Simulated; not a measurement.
# Complex band structure of AlGa₃P₄

AlGa₃P₄, cubic, space group P4̄3m (No. 215), a = 5.507 Å. The states were computed for this cell by PBE. Shown are waves along the normal of the (110) plane, without any component across it: on the right those that travel, on the left how fast the others decay. Energies count from the highest filled level.

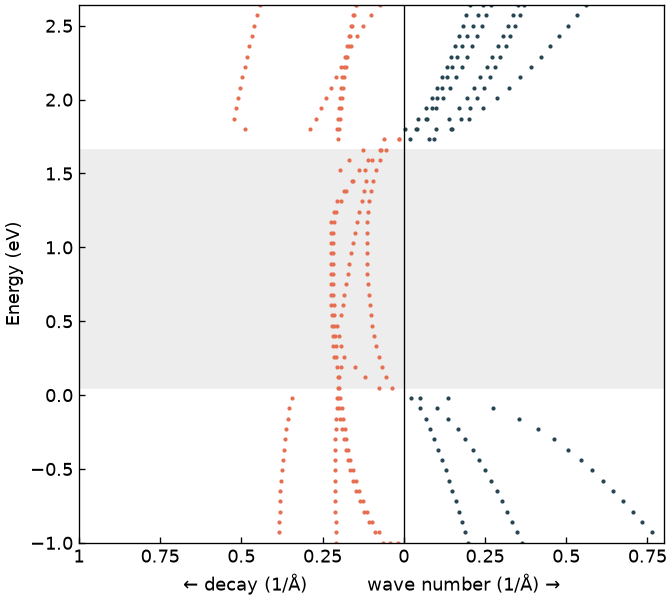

In the shaded range no wave travels along this direction; there every state dies off. The slowest one falls off by a factor e over 8.8 Å where it decays the fastest, 0.9 eV above the lower edge of that range. The chance to tunnel goes with the square of the amplitude: a layer 1.0 nm thick passes of the order of exp(−2 × 0.11 × 10) = 0.1 of the waves at that energy. PBE makes the gap too small as a rule, and with it the decay. The structure is taken as given: this run doesn't tell whether it is the form that the compound takes at room conditions.

Run time: 1.9 min on 2 threads of Intel Xeon Platinum 8488C (Sapphire Rapids), shared host (SCF and transmission, PBE, AlGa3P4, 8 atoms, k-mesh 6×6×6, cutoff 420 eV).
